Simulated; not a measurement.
# ZrV2: one candidate structure, part 2 of 3

Aim: relax ZrV2 from this start, fluorite type (Fm-3m, No. 225), and see where it ends.

DFT PBE, scalar-relativistic, plane waves, PAW. Earlier steps stand in the parts before.

## 3. Coarse relaxation

File input.yaml:

```yaml
crystal:
  lattice:
    - [0.0, 2.9081532379, 2.9081532379]
    - [2.9081532379, 0.0, 2.9081532379]
    - [2.9081532379, 2.9081532379, 0.0]
  atoms:
    - { symbol: Zr, position: [0.0, 0.0, 0.0] }
    - { symbol: V, position: [0.25, 0.25, 0.25] }
    - { symbol: V, position: [0.75, 0.75, 0.75] }
basis:
  ecutwfc: 420
kpoints:
  mp_grid: { grid: [6, 6, 6] }
hamiltonian:
  xc: pbe
scf:
  occupations: { method: gaussian, width: 0.1 }
  lower_state_search: "off"
output:
  forces: true
  stress: true
  eigenvalues: true
relax:
  adjacent_minimum: "off"
  f_tol: 0.04
  max_steps: 70
  cell: { stress_tol: 0.4 }
```

Run with:

```sh
dft run input.yaml --threads 1 --pin off --max-ram 2560MiB --backend cpu --events-out ev --progress --plain --runs-dir out
```

Output:

```text
Warning: RAYON_NUM_THREADS=1 ignored (pool sized by the plan → 1); use --threads N
Engine: dft, aarch64-unknown-linux-gnu
Pseudopotentials: kind: paw
Pseudopotential: Zr, paw, valence charge 12, recommended cutoff 420 eV (normal), Zr.paw
Pseudopotential: V, paw, valence charge 13, recommended cutoff 420 eV (normal), V.paw
Functional definition: PBE
  parameter kappa = 0.804
  parameter beta = 0.06672455060314922
  exchange = pbe_x(kappa = kappa, mu = beta*pi^2/3)
  correlation = pbe_c(beta = beta)
Crystal: 3 atoms, lattice volume = 49.191 Å³
Basis set: ecut = 420 eV, 941 PW (Γ), exchange–correlation on 60×60×60 points (8 copies of the dense FFT grid, shifted against one another)
Bands: 23, of which v1, the nominal top of the filled ones, is band 19 counted from 1 (18 counted from 0)
Symmetry: 48 space group operations
Space group: Fm-3m (ITA 225), of the structure as read, at distance tolerance 3.7e-5 Å
k-points: 16 of 216
Non-local potential: Zr, projectors of the file, l = 0: 3, l = 1: 2, l = 2: 2, l = 3: 2
Non-local potential: V, projectors of the file, l = 0: 3, l = 1: 2, l = 2: 3, l = 3: 1
PAW form: soft (Blöchl's): semilocal exchange-correlation on the pseudo side does not see the compensation charge
PAW one-centre angular grid: Zr, 590 points (default); XC on 64 Gauss nodes
PAW one-centre angular grid: V, 590 points (default); XC on 64 Gauss nodes
Initial density: superposition of atomic densities (neutral atoms: chi_scale 0, normalization atom), corrected by the library's trained network
Initial wavefunctions: pseudopotential atomic-orbital guess
Functional: x = pbe(κ = 0.804, μ = 0.2195149727645171), c = pbe(β = 0.06672455060314922)
SCF iter   1: F=—  HF=-10004.407037 eV  |F-HF|=—  |Δ(HF+E_count)|=         —  Δρ=1.01e-2  dr2=4.13e-2  ethr=1.77e-3  ⟨swp⟩=4.1  Hψ=1367  notcnv=0
preconditioner: auto → Kerker (q_TF=auto, 2.613 Å⁻¹)  [metal: Δε(μ)=0.057 eV  Ē_g=2.500 eV  σ=0.100 eV  W_gap=0.31  n_scr=14 (ndim 8)  ℏωp=19.8 eV  f_vac=0.000  D(μ)=2.70/eV (n_scr^D=26)]
SCF iter   2: F=—  HF=-10004.404439 eV  |F-HF|=—  |Δ(HF+E_count)|=   2.60e-3  Δρ=4.28e-3  dr2=2.85e-3  ethr=1.09e-4  ⟨swp⟩=1.9  Hψ=545  notcnv=0
SCF iter   3: F=—  HF=-10004.404796 eV  |F-HF|=—  |Δ(HF+E_count)|=   3.58e-4  Δρ=1.89e-3  dr2=6.61e-4  ethr=7.49e-6  ⟨swp⟩=1.7  Hψ=408  notcnv=0
SCF iter   4: F=—  HF=-10004.404893 eV  |F-HF|=—  |Δ(HF+E_count)|=   9.69e-5  Δρ=3.73e-4  dr2=8.32e-5  ethr=1.74e-6  ⟨swp⟩=2.2  Hψ=457  notcnv=0
SCF iter   5: F=—  HF=-10004.404897 eV  |F-HF|=—  |Δ(HF+E_count)|=   4.20e-6  Δρ=1.07e-4  dr2=6.87e-6  ethr=2.19e-7  ⟨swp⟩=2.0  Hψ=473  notcnv=0
SCF iter   6: F=—  HF=-10004.404897 eV  |F-HF|=—  |Δ(HF+E_count)|=   2.48e-7  Δρ=2.62e-5  dr2=5.62e-7  ethr=1.81e-8  ⟨swp⟩=2.0  Hψ=471  notcnv=0
SCF iter   7: F=-10004.404897 eV  HF=-10004.404897 eV  |F-HF|=1.25e-8  |Δ(HF+E_count)|=   2.92e-8  Δρ=6.82e-6  dr2=3.11e-8  ethr=2.63e-10  ⟨swp⟩=4.1  Hψ=1192  notcnv=0
SCF 1 converged in 7 iterations: F = -10004.404897 eV  dr2 = 3.11e-8
relax step   1: F+E_penalty+E_count = -10004.40489719 eV  Δ(F+E_penalty+E_count) = +0.000e0 eV  max|allowed force component| = 8.018e-17 eV/Å  Δτ_max = 0.0000 Å  P = +19.674 GPa  Ω = 49.191 Å³  (7 SCF iters, dr2 threshold 1.00e-7 eV, accepted)
Crystal: 3 atoms, lattice volume = 56.786 Å³
Basis set: ecut = 420 eV, 1067 PW (Γ), exchange–correlation on 60×60×60 points (8 copies of the dense FFT grid, shifted against one another)
Initial density: handed on by an earlier stage of this run
Initial wavefunctions: those handed on with the density
iter 1 solved again at ethr=4.17e-4 eV; its pass at ethr=3.10e-3 eV (dr2=1.58e-1 eV) is discarded
SCF iter   1: F=—  HF=-10004.886011 eV  |F-HF|=—  |Δ(HF+E_count)|=         —  Δρ=1.27e-2  dr2=1.61e-1  ethr=4.17e-4  ⟨swp⟩=1.0  Hψ=2047  notcnv=0
preconditioner: auto → Kerker (q_TF=auto, 2.552 Å⁻¹)  [metal: Δε(μ)=0.016 eV  Ē_g=2.142 eV  σ=0.100 eV  W_gap=0.09  n_scr=14 (ndim 8)  ℏωp=18.4 eV  f_vac=0.001  D(μ)=3.77/eV (n_scr^D=50)]
SCF iter   2: F=—  HF=-10004.868939 eV  |F-HF|=—  |Δ(HF+E_count)|=   1.71e-2  Δρ=5.27e-3  dr2=2.71e-2  ethr=4.17e-4  ⟨swp⟩=2.0  Hψ=494  notcnv=0
SCF iter   3: F=—  HF=-10004.865155 eV  |F-HF|=—  |Δ(HF+E_count)|=   3.78e-3  Δρ=2.81e-3  dr2=1.00e-2  ethr=7.13e-5  ⟨swp⟩=2.0  Hψ=429  notcnv=0
SCF iter   4: F=—  HF=-10004.862531 eV  |F-HF|=—  |Δ(HF+E_count)|=   2.62e-3  Δρ=8.70e-4  dr2=8.86e-4  ethr=2.64e-5  ⟨swp⟩=2.0  Hψ=474  notcnv=0
SCF iter   5: F=—  HF=-10004.862540 eV  |F-HF|=—  |Δ(HF+E_count)|=   9.38e-6  Δρ=5.44e-4  dr2=1.68e-4  ethr=2.33e-6  ⟨swp⟩=2.0  Hψ=486  notcnv=0
SCF iter   6: F=—  HF=-10004.862546 eV  |F-HF|=—  |Δ(HF+E_count)|=   5.99e-6  Δρ=1.53e-4  dr2=1.79e-5  ethr=4.43e-7  ⟨swp⟩=2.0  Hψ=474  notcnv=0
SCF iter   7: F=-10004.862547 eV  HF=-10004.862547 eV  |F-HF|=1.97e-7  |Δ(HF+E_count)|=   1.42e-6  Δρ=2.16e-5  dr2=2.58e-7  ethr=7.89e-10  ⟨swp⟩=3.1  Hψ=1338  notcnv=0
the search or the solves at the SCF's close seem to have found levels that the self-consistency loop had missed (the run counts 1). By its estimate they hold under 1e-12 electrons; where the run keeps them, the occupations were computed again with them
SCF 2 converged in 7 iterations: F = -10004.862547 eV  dr2 = 2.58e-7
relax step   2: F+E_penalty+E_count = -10004.86254749 eV  Δ(F+E_penalty+E_count) = -4.577e-1 eV  max|allowed force component| = 1.419e-16 eV/Å  Δτ_max = 0.0000 Å  P = +1.564 GPa  Ω = 56.786 Å³  energy of the carried Pulay correction = -2.592e-3 eV  (7 SCF iters, dr2 threshold 3.00e-7 eV, accepted)
Crystal: 3 atoms, lattice volume = 57.553 Å³
Basis set: ecut = 420 eV, 1139 PW (Γ), exchange–correlation on 60×60×60 points (8 copies of the dense FFT grid, shifted against one another)
iter 1 solved again at ethr=5.10e-6 eV; its pass at ethr=3.10e-3 eV (dr2=1.94e-3 eV) is discarded
SCF iter   1: F=—  HF=-10004.866917 eV  |F-HF|=—  |Δ(HF+E_count)|=         —  Δρ=1.46e-3  dr2=2.08e-3  ethr=5.10e-6  ⟨swp⟩=1.7  Hψ=1937  notcnv=0
preconditioner: auto → Kerker (q_TF=auto, 2.546 Å⁻¹)  [metal: Δε(μ)=0.103 eV  Ē_g=2.138 eV  σ=0.100 eV  W_gap=0.44  n_scr=14 (ndim 8)  ℏωp=18.3 eV  f_vac=0.000  D(μ)=3.80/eV (n_scr^D=50)]
SCF iter   2: F=—  HF=-10004.866694 eV  |F-HF|=—  |Δ(HF+E_count)|=   2.23e-4  Δρ=4.45e-4  dr2=2.01e-4  ethr=5.10e-6  ⟨swp⟩=2.0  Hψ=465  notcnv=0
SCF iter   3: F=—  HF=-10004.866664 eV  |F-HF|=—  |Δ(HF+E_count)|=   2.97e-5  Δρ=2.54e-4  dr2=7.98e-5  ethr=5.29e-7  ⟨swp⟩=1.0  Hψ=368  notcnv=0
SCF iter   4: F=—  HF=-10004.866644 eV  |F-HF|=—  |Δ(HF+E_count)|=   2.01e-5  Δρ=8.41e-5  dr2=8.61e-6  ethr=2.10e-7  ⟨swp⟩=2.0  Hψ=478  notcnv=0
SCF iter   5: F=—  HF=-10004.866644 eV  |F-HF|=—  |Δ(HF+E_count)|=   5.06e-7  Δρ=5.16e-5  dr2=1.53e-6  ethr=2.27e-8  ⟨swp⟩=2.0  Hψ=486  notcnv=0
SCF iter   6: F=-10004.866644 eV  HF=-10004.866644 eV  |F-HF|=4.61e-8  |Δ(HF+E_count)|=   2.10e-8  Δρ=1.17e-5  dr2=1.10e-7  ethr=7.89e-10  ⟨swp⟩=5.2  Hψ=1493  notcnv=0
the search or the solves at the SCF's close seem to have found levels that the self-consistency loop had missed (the run counts 2). By its estimate they hold under 1e-12 electrons; where the run keeps them, the occupations were computed again with them
SCF 3 converged in 6 iterations: F = -10004.866644 eV  dr2 = 1.10e-7
relax step   3: F+E_penalty+E_count = -10004.86664381 eV  Δ(F+E_penalty+E_count) = -4.096e-3 eV  max|allowed force component| = 1.110e-16 eV/Å  Δτ_max = 0.0000 Å  P = +0.261 GPa  Ω = 57.553 Å³  energy of the carried Pulay correction = -2.833e-3 eV  (6 SCF iters, dr2 threshold 3.00e-7 eV, accepted)
Initial wavefunctions: pseudopotential atomic-orbital guess (no wavefunctions were taken with the density)
iter 1 solved again at ethr=2.12e-7 eV; its pass at ethr=3.10e-3 eV (dr2=8.07e-5 eV) is discarded
SCF iter   1: F=—  HF=-10004.871277 eV  |F-HF|=—  |Δ(HF+E_count)|=         —  Δρ=3.82e-4  dr2=4.10e-6  ethr=2.12e-7  ⟨swp⟩=3.1  Hψ=2289  notcnv=0
preconditioner: auto → Kerker (q_TF=auto, 2.546 Å⁻¹)  [metal: Δε(μ)=0.103 eV  Ē_g=2.142 eV  σ=0.100 eV  W_gap=0.44  n_scr=14 (ndim 8)  ℏωp=18.3 eV  f_vac=0.000  D(μ)=3.78/eV (n_scr^D=50)]
SCF iter   2: F=—  HF=-10004.871476 eV  |F-HF|=—  |Δ(HF+E_count)|=   1.99e-4  Δρ=2.11e-4  dr2=4.77e-6  ethr=1.08e-8  ⟨swp⟩=2.0  Hψ=627  notcnv=0
SCF iter   3: F=—  HF=-10004.871541 eV  |F-HF|=—  |Δ(HF+E_count)|=   6.49e-5  Δρ=4.30e-5  dr2=1.93e-7  ethr=1.08e-8  ⟨swp⟩=2.0  Hψ=468  notcnv=0
SCF iter   4: F=—  HF=-10004.871541 eV  |F-HF|=—  |Δ(HF+E_count)|=   2.21e-7  Δρ=7.25e-6  dr2=4.10e-8  ethr=5.09e-10  ⟨swp⟩=3.0  Hψ=711  notcnv=0
iter 5 did not close the SCF: its close was put off for the readings that it lacked (scf_convergence_deferred on its scf_iter line)
SCF iter   5: F=-10004.871541 eV  HF=-10004.871541 eV  |F-HF|=7.39e-10  |Δ(HF+E_count)|=   8.11e-9  Δρ=1.35e-6  dr2=1.31e-9  ethr=1.08e-10  ⟨swp⟩=2.0  Hψ=479  notcnv=0
SCF iter   6: F=-10004.871541 eV  HF=-10004.871541 eV  |F-HF|=6.37e-11  |Δ(HF+E_count)|=  9.48e-10  Δρ=5.45e-7  dr2=2.67e-10  ethr=3.46e-12  ⟨swp⟩=2.1  Hψ=1119  notcnv=0
SCF 4 converged in 6 iterations: F = -10004.871541 eV  dr2 = 2.67e-10
relax step   4: F+E_penalty+E_count = -10004.87154095 eV  Δ(F+E_penalty+E_count) = -4.897e-3 eV  max|allowed force component| = 1.002e-16 eV/Å  Δτ_max = 0.0000 Å  P = +0.406 GPa  Ω = 57.553 Å³  stress off target by 4.06e-1 GPa  SCF on the basis re-selected at this cell (its energy is not comparable with the rows above)  (6 SCF iters)
basis re-selected at this cell: Δ(F+E_penalty+E_count) = -4.897e-3 eV, ΔP = +0.145 GPa vs the last step (what re-selecting the basis moved, of the pressure what is left beyond the Pulay correction that the steps carried, after the strain that the cell walked since its last selection, with what the two solves' SCF thresholds leave and, on support functions, any second-order correction that the steps lacked; it is no measure of the basis error at this ecutwfc). This SCF's stress stands 4.06e-1 GPa from its target on what of the cell is left free (relax.cell.stress_tol is 4.00e-1 GPa) and its largest allowed force component is 1.00e-16 eV/Å (relax.f_tol is 4.00e-2 eV/Å): not within both, so this SCF does not close the relaxation
Crystal: 3 atoms, lattice volume = 57.796 Å³
iter 1 solved again at ethr=5.10e-7 eV; its pass at ethr=3.10e-3 eV (dr2=1.94e-4 eV) is discarded
SCF iter   1: F=—  HF=-10004.871835 eV  |F-HF|=—  |Δ(HF+E_count)|=         —  Δρ=4.73e-4  dr2=2.17e-4  ethr=5.10e-7  ⟨swp⟩=2.1  Hψ=1896  notcnv=0
preconditioner: auto → Kerker (q_TF=auto, 2.544 Å⁻¹)  [metal: Δε(μ)=0.104 eV  Ē_g=2.131 eV  σ=0.100 eV  W_gap=0.45  n_scr=14 (ndim 8)  ℏωp=18.3 eV  f_vac=0.000  D(μ)=3.82/eV (n_scr^D=50)]
SCF iter   2: F=—  HF=-10004.871810 eV  |F-HF|=—  |Δ(HF+E_count)|=   2.47e-5  Δρ=1.40e-4  dr2=1.92e-5  ethr=5.10e-7  ⟨swp⟩=2.0  Hψ=468  notcnv=0
SCF iter   3: F=—  HF=-10004.871808 eV  |F-HF|=—  |Δ(HF+E_count)|=   2.52e-6  Δρ=8.09e-5  dr2=7.98e-6  ethr=5.05e-8  ⟨swp⟩=1.0  Hψ=368  notcnv=0
SCF iter   4: F=—  HF=-10004.871806 eV  |F-HF|=—  |Δ(HF+E_count)|=   2.05e-6  Δρ=2.55e-5  dr2=8.11e-7  ethr=2.10e-8  ⟨swp⟩=2.0  Hψ=478  notcnv=0
iter 5 did not close the SCF: its close was put off for the readings that it lacked (scf_convergence_deferred on its scf_iter line)
SCF iter   5: F=-10004.871806 eV  HF=-10004.871806 eV  |F-HF|=6.92e-8  |Δ(HF+E_count)|=   5.86e-8  Δρ=1.59e-5  dr2=1.46e-7  ethr=2.13e-9  ⟨swp⟩=2.0  Hψ=486  notcnv=0
SCF iter   6: F=-10004.871806 eV  HF=-10004.871806 eV  |F-HF|=3.89e-9  |Δ(HF+E_count)|=   2.95e-9  Δρ=3.62e-6  dr2=1.07e-8  ethr=3.83e-10  ⟨swp⟩=2.0  Hψ=1204  notcnv=0
SCF 5 converged in 6 iterations: F = -10004.871806 eV  dr2 = 1.07e-8
relax step   5: F+E_penalty+E_count = -10004.87180574 eV  Δ(F+E_penalty+E_count) = -2.648e-4 eV  max|allowed force component| = 3.716e-16 eV/Å  Δτ_max = 0.0000 Å  P = +0.021 GPa  Ω = 57.796 Å³  energy of the carried Pulay correction = -5.864e-5 eV  (6 SCF iters, dr2 threshold 3.00e-7 eV, accepted)
iter 1 solved again at ethr=2.17e-7 eV; its pass at ethr=3.10e-3 eV (dr2=8.25e-5 eV) is discarded
SCF iter   1: F=—  HF=-10004.871855 eV  |F-HF|=—  |Δ(HF+E_count)|=         —  Δρ=9.56e-5  dr2=1.27e-7  ethr=2.17e-7  ⟨swp⟩=3.1  Hψ=2290  notcnv=0
preconditioner: auto → Kerker (q_TF=auto, 2.544 Å⁻¹)  [metal: Δε(μ)=0.104 eV  Ē_g=2.133 eV  σ=0.100 eV  W_gap=0.45  n_scr=14 (ndim 8)  ℏωp=18.3 eV  f_vac=0.000  D(μ)=3.82/eV (n_scr^D=50)]
SCF iter   2: F=—  HF=-10004.871876 eV  |F-HF|=—  |Δ(HF+E_count)|=   2.05e-5  Δρ=4.85e-5  dr2=3.25e-8  ethr=3.35e-10  ⟨swp⟩=2.1  Hψ=646  notcnv=0
SCF iter   3: F=—  HF=-10004.871884 eV  |F-HF|=—  |Δ(HF+E_count)|=   7.86e-6  Δρ=5.67e-6  dr2=6.42e-9  ethr=8.54e-11  ⟨swp⟩=2.0  Hψ=456  notcnv=0
iter 4 did not close the SCF: its close was put off for the readings that it lacked (scf_convergence_deferred on its scf_iter line)
SCF iter   4: F=-10004.871884 eV  HF=-10004.871884 eV  |F-HF|=2.51e-10  |Δ(HF+E_count)|=   7.92e-8  Δρ=6.88e-7  dr2=3.99e-10  ethr=1.69e-11  ⟨swp⟩=2.0  Hψ=466  notcnv=0
iter 5 did not close the SCF: its close was put off for the readings that it lacked (scf_convergence_deferred on its scf_iter line)
SCF iter   5: F=-10004.871884 eV  HF=-10004.871884 eV  |F-HF|=2.55e-11  |Δ(HF+E_count)|=  3.17e-10  Δρ=3.00e-7  dr2=9.37e-11  ethr=1.05e-12  ⟨swp⟩=2.3  Hψ=462  notcnv=0
SCF iter   6: F=-10004.871884 eV  HF=-10004.871884 eV  |F-HF|=0.00e0  |Δ(HF+E_count)|=  3.27e-11  Δρ=8.66e-8  dr2=3.37e-12  ethr=1.00e-12  ⟨swp⟩=2.1  Hψ=944  notcnv=0
SCF 6 converged in 6 iterations: F = -10004.871884 eV  dr2 = 3.37e-12
relax step   6: F+E_penalty+E_count = -10004.87188376 eV  Δ(F+E_penalty+E_count) = -7.803e-5 eV  max|allowed force component| = 3.069e-16 eV/Å  Δτ_max = 0.0000 Å  P = +0.019 GPa  Ω = 57.796 Å³  stress off target by 1.90e-2 GPa  SCF on the basis re-selected at this cell (its energy is not comparable with the rows above)  (6 SCF iters)
basis re-selected at this cell: Δ(F+E_penalty+E_count) = -7.803e-5 eV, ΔP = -0.002 GPa vs the last step (what re-selecting the basis moved, of the pressure what is left beyond the Pulay correction that the steps carried, after the strain that the cell walked since its last selection, with what the two solves' SCF thresholds leave and, on support functions, any second-order correction that the steps lacked; it is no measure of the basis error at this ecutwfc). This SCF's stress stands 1.90e-2 GPa from its target on what of the cell is left free (relax.cell.stress_tol is 4.00e-1 GPa) and its largest allowed force component is 3.07e-16 eV/Å (relax.f_tol is 4.00e-2 eV/Å): within both
SCF converged after 6 iterations
Free energy (F): -10004.871884 eV
Harris-Foulkes:  -10004.871884 eV  (|F-HF|=0.00e0)
Internal energy: -10004.852795 eV  (E = F + TS)
E sigma→0 (E₀):  -10004.862340 eV
Entropy (-TS):   -0.019088 eV (-6.363 meV/atom)
Fermi energy:    12.705054 eV
--- Per-component energies (eV) ---
  E_band       = -494.879547
  E_kinetic    = 1005.524411
  E_local      = -3088.553496  (includes V_loc(G=0)·N_el)
  E_nonlocal   = -2.442467
  E_hartree    = 1294.696342
  E_xc         = -419.909298
  E_vxc        = -518.218682  (∫ρ·V_xc dr)
  E_paw        = -5182.608815  (= ΣΔE_a)
  E_vpaw       = -480.582465  (= ΣTr[D̂ρ^β])
  E_aug_tail   = 0.000560  (compensation charges beyond the density's cutoff)
  E_ewald      = -3611.560032
  E_smearing   = -0.019088  (= −TS)
  E_closure    = 0.000000  (closes the sum)
  Σ components = -10004.871884   (vs F -10004.871884, Δ=0.00e0)
--- Forces (eV/Å), atoms counted from 1 ---
  atom   1  Zr    -0.00000000     0.00000000    -0.00000000
  atom   2  V     -0.00000000    -0.00000000    -0.00000000
  atom   3  V      0.00000000     0.00000000     0.00000000
  max |Σ_I F_I| component: 1.11e-16 eV/Å
--- Stress (GPa, compression-positive) ---
        0.018983       0.000000      -0.000000
        0.000000       0.018983      -0.000000
       -0.000000      -0.000000       0.018983
  P = ⅓ Tr σ = 0.0190 GPa (0.190 kbar)
--- Band table (eV; the first three rows and the last of 16) ---
  k-point 0: bands = ["-51.2388", "-51.2029", "-34.7080", "-25.1439", "-25.1439", "-25.1439", "-25.0449", "-25.0449", "-25.0449", "-12.9321", "-12.9321", "-12.9321", "7.3696", "10.5938", "10.5938", "12.2280", "12.2280", "12.2280", "12.4502", "12.4502", "12.4502", "14.9482", "14.9482"]
  k-point 1: bands = ["-51.2362", "-51.2052", "-34.7099", "-25.1399", "-25.1379", "-25.1379", "-25.0520", "-25.0520", "-25.0464", "-12.9401", "-12.9301", "-12.9301", "7.7862", "10.7330", "10.7330", "11.8481", "12.1070", "12.1070", "12.5982", "12.5982", "12.7226", "14.3125", "14.3352"]
  k-point 2: bands = ["-51.2294", "-51.2115", "-34.7138", "-25.1225", "-25.1211", "-25.1211", "-25.0710", "-25.0710", "-25.0592", "-12.9553", "-12.9260", "-12.9260", "8.8805", "11.0999", "11.0999", "11.6994", "11.9413", "11.9413", "12.0166", "12.8071", "12.8071", "13.7059", "13.7059"]
  k-point 15: bands = ["-51.2231", "-51.2173", "-34.7184", "-25.1751", "-25.1462", "-25.1343", "-25.0637", "-25.0253", "-25.0189", "-12.9659", "-12.9328", "-12.9166", "10.2979", "10.3784", "10.6839", "11.6825", "12.0850", "12.2013", "12.7110", "13.1306", "13.1951", "13.5181", "13.9269"]
--- Relaxed structure (4 steps of the walk, 4 accepted, 2 SCFs on fresh bases) ---
  F+E_penalty+E_count = -10004.87188376 eV   max|allowed force component| = 3.069e-16 eV/Å   (the final SCF, on the basis selected at the relaxed cell)
  cell:  # Å, volume = 57.7961 Å³
    - [2.0381488131582354e-34, 3.068711484549242, 3.068711484549242]
    - [3.068711484549242, -1.4012273090462873e-34, 3.068711484549242]
    - [3.068711484549242, 3.068711484549242, 4.713219130428421e-34]
  atoms:
    - { symbol: Zr, position: [-2.1592170617690377e-33, 2.1824418672257653e-33, 1.4001568359011364e-33] }
    - { symbol: V, position: [0.25, 0.25, 0.25] }
    - { symbol: V, position: [0.75, 0.75, 0.75] }
```

Wall time 8.8 s (1 thread of Arm Neoverse V1, shared host); peak memory 0.34 GiB.

Step by step:

| step | E - E(step 1) (eV/cell) | largest force component (eV/Å) | pressure (GPa) | volume (Å³) |
| --- | --- | --- | --- | --- |
| 1 | 0.0000 | 0.0000 | 19.67 | 49.19 |
| 2 | -0.4577 | 0.0000 | 1.56 | 56.79 |
| 3 | -0.4617 | 0.0000 | 0.26 | 57.55 |
| 4 | -0.4666 | 0.0000 | 0.41 | 57.55 |
| 5 | -0.4669 | 0.0000 | 0.02 | 57.80 |
| 6 | -0.4670 | 0.0000 | 0.02 | 57.80 |

Step 1 is the start. Steps 4, 6 each repeat the geometry before them on a plane-wave basis chosen anew, so the energy can jump there without any move.

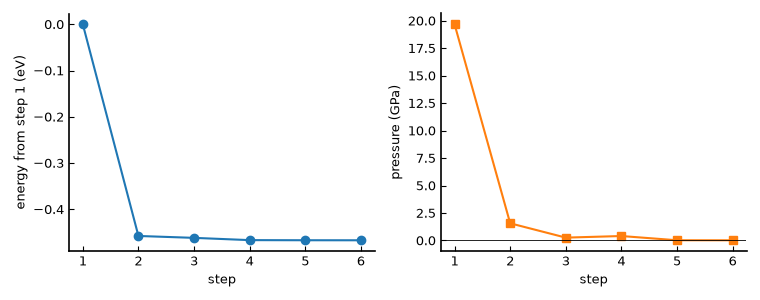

Energy and pressure along the relaxation.

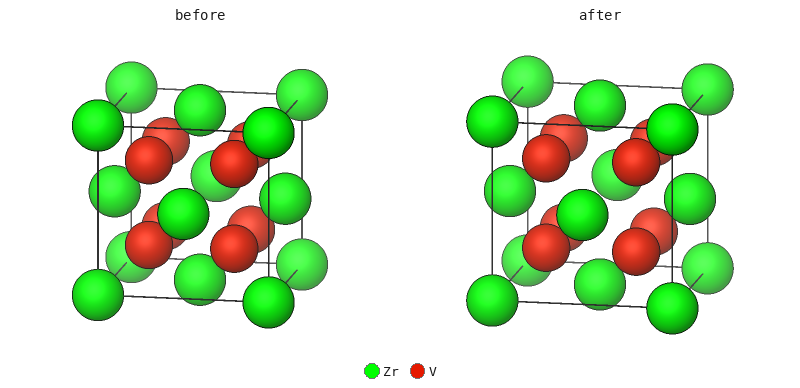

The structure before (left) and after (right) the relaxation, drawn at the same scale.

Lengths and angles in the start's conventional setting:

|  | before | after | change |
| --- | --- | --- | --- |
| a (Å) | 5.816 | 6.137 | +5.5 % |
| b (Å) | 5.816 | 6.137 | +5.5 % |
| c (Å) | 5.816 | 6.137 | +5.5 % |
| volume (Å³/atom) | 16.40 | 19.27 | +17.5 % |
| shortest distance (Å) | 2.519 | 2.658 | +5.5 % |
| space group (0.01 Å) | Fm-3m | Fm-3m | same |

Forces and stress were held to the start's 48 operations: a distortion of lower symmetry was not tested.

[end of part 2 of 3]
